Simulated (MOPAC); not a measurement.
**AlH2SCl3 (SMILES [SH2+][Al-]([Cl])([Cl])[Cl]): MNDO**

We compute a structure relaxation of AlH2SCl3. 

The results are computed with MOPAC 23.2.5.

4 further runs of the same task are left out: 4 set aside as unsound or not needed.

### 1 The structure to begin with

The species is AlH2SCl3 (7 atoms), meant as a singlet with charge 0. As SMILES, `[SH2+][Al-]([Cl])([Cl])[Cl]`. All atoms were displaced at random from a relaxed shape. The run starts from this shape.

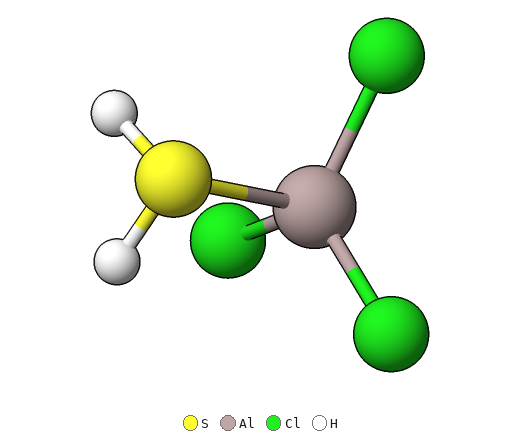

Viewed from a chosen angle; sulfur yellow, aluminium light grey, chlorine green, hydrogen white.

### 2 A structure relaxation at MNDO

mol.mop

```
MNDO PRECISE GNORM=0.01 CYCLES=300 GRADIENTS DISP THREADS=1 AUX(PRECISION=6)
AlCl3H2S
[SH2+][Al-]([Cl])([Cl])[Cl]
S     -0.850951     0.726136     1.050067
Al     0.379466    -0.786655    -0.446806
Cl     1.687164    -1.656073     0.991965
Cl    -1.236595    -1.941287    -1.134019
Cl     1.240913     0.567034    -1.821302
H     -1.379972     1.460513     0.087647
H      0.204127     1.623199     1.198968
```

Launch:

```
$ mopac mol.mop
```

mol.out:

```text
MOPAC v23.2.5
MNDO CALCULATION RESULTS
[...]
 *  GNORM      - EXIT WHEN GRADIENT NORM DROPS BELOW 0.010
[...]
           Empirical Formula: H2 S Al Cl3  =     7 atoms
      MOLECULAR POINT GROUP   :   C1
[...]
 CYCLE:     1 TIME:   0.004 TIME LEFT:  2.00D  GRAD.:    91.262 HEAT: -140.1821
[...]
 CYCLE:    61 TIME:   0.004 TIME LEFT:  2.00D  GRAD.:     0.007 HEAT: -146.1358
[...]
     SCF FIELD WAS ACHIEVED
[...]
                              SUM =       -146.13578 KCAL/MOL = FINAL HEAT OF FORMATION
          TOTAL ENERGY            =      -1374.61554 EV
          ELECTRONIC ENERGY       =      -3213.91043 EV
          CORE-CORE REPULSION     =       1839.29489 EV
          COSMO AREA              =        155.24 SQUARE ANGSTROMS
          COSMO VOLUME            =        154.73 CUBIC ANGSTROMS
          GRADIENT NORM           =          0.00740          =       0.00280 PER ATOM
          IONIZATION POTENTIAL    =         12.189199 EV
          HOMO LUMO ENERGIES (EV) =        -12.189 -1.704
          NO. OF FILLED LEVELS    =         16
          MOLECULAR WEIGHT        =        167.4163         POINT GROUP:  Cs
[...]
                             CARTESIAN COORDINATES
   1    S       -0.776742447     0.727925053     0.963328264
   2   Al        0.373631015    -0.793975504    -0.422928911
   3   Cl        1.675419206    -1.650834417     0.971686248
   4   Cl       -1.231095141    -1.936312289    -1.125853105
   5   Cl        1.225742510     0.559711461    -1.788163476
   6    H       -1.524526044     1.463752607     0.186383369
   7    H        0.087352655     1.630600746     1.341191391
           Empirical Formula: H2 S Al Cl3  =     7 atoms
      MOLECULAR POINT GROUP   :   Cs
[...]
              NET ATOMIC CHARGES AND DIPOLE CONTRIBUTIONS
  ATOM NO.   TYPE          CHARGE      No. of ELECS.   s-Pop       p-Pop
    1          S           0.194646        5.8054     1.78180     4.02356
    2         Al           0.830255        2.1697     0.80964     1.36010
    3         Cl          -0.358310        7.3583     1.98132     5.37699
    4         Cl          -0.358522        7.3585     1.98132     5.37720
    5         Cl          -0.386574        7.3866     1.98192     5.40466
    6          H           0.039246        0.9608     0.96075
    7          H           0.039259        0.9607     0.96074
 DIPOLE           X         Y         Z       TOTAL
 POINT-CHG.    -2.547     3.234     3.089     5.146
 HYBRID         0.306     1.465    -0.638     1.627
 SUM           -2.241     4.699     2.451     5.754
[...]
 * JOB ENDED NORMALLY *
[...]
```

Wall time 0.26 s (1 thread of Intel Xeon Platinum 8259CL at 2.50GHz (Skylake/Cascade Lake), shared host).

Step by step:

```
step  energy from the first frame kept (eV)  largest force (eV/Å)
   0                                 0.0000                3.0424
   3                                -0.2298                0.6498
   6                                -0.2508                0.1098
   9                                -0.2553                0.0644
  12                                -0.2575                0.0414
  15                                -0.2577                0.0188
  18                                -0.2580                0.0079
  21                                -0.2580                0.0050
  24                                -0.2580                0.0036
  27                                -0.2581                0.0027
  30                                -0.2581                0.0024
  33                                -0.2581                0.0028
  36                                -0.2581                0.0093
  39                                -0.2582                0.0030
  42                                -0.2582                0.0013
  45                                -0.2582                0.0095
  48                                -0.2582                0.0045
  51                                -0.2582                0.0012
  54                                -0.2582                0.0004
  57                                -0.2582                0.0005
  60                                -0.2582                0.0002
```

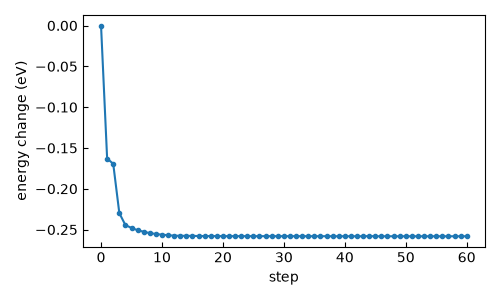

Energy along the run.

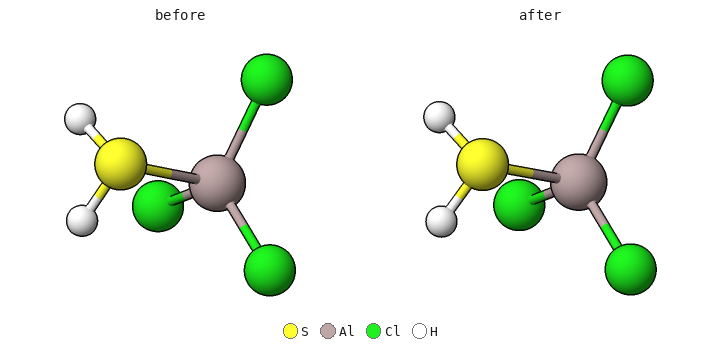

Before and after, at one scale.

After the run. Bond lengths: S1–Al2 2.358 Å, Al2–Cl3 2.091 Å, Al2–Cl4 2.091 Å, Al2–Cl5 2.103 Å, S1–H6 1.305 Å, S1–H7 1.305 Å. Angles: S1–Al2–Cl3 100.1°, S1–Al2–Cl4 100.1°, S1–Al2–Cl5 99.4°, Cl3–Al2–Cl4 118.6°, Cl3–Al2–Cl5 116.4°, Cl4–Al2–Cl5 116.4°, Al2–S1–H6 107.1°, Al2–S1–H7 107.1°, H6–S1–H7 99.3°.

### 3 Summary of results

Level: MNDO.

```
               quantity            value
total energy at the end     -50.51619 Eh
          dipole moment           5.75 D
            HOMO energy        -12.19 eV
            LUMO energy         -1.70 eV
          HOMO–LUMO gap         10.48 eV
      heat of formation  -146.1 kcal/mol
```

At the final geometry: Bond lengths: S1–Al2 2.358 Å, Al2–Cl3 2.091 Å, Al2–Cl4 2.091 Å, Al2–Cl5 2.103 Å, S1–H6 1.305 Å, S1–H7 1.305 Å. Angles: S1–Al2–Cl3 100.1°, S1–Al2–Cl4 100.1°, S1–Al2–Cl5 99.4°, Cl3–Al2–Cl4 118.6°, Cl3–Al2–Cl5 116.4°, Cl4–Al2–Cl5 116.4°, Al2–S1–H6 107.1°, Al2–S1–H7 107.1°, H6–S1–H7 99.3°. The optimisation took 60 steps and changed the energy by -0.258 eV.
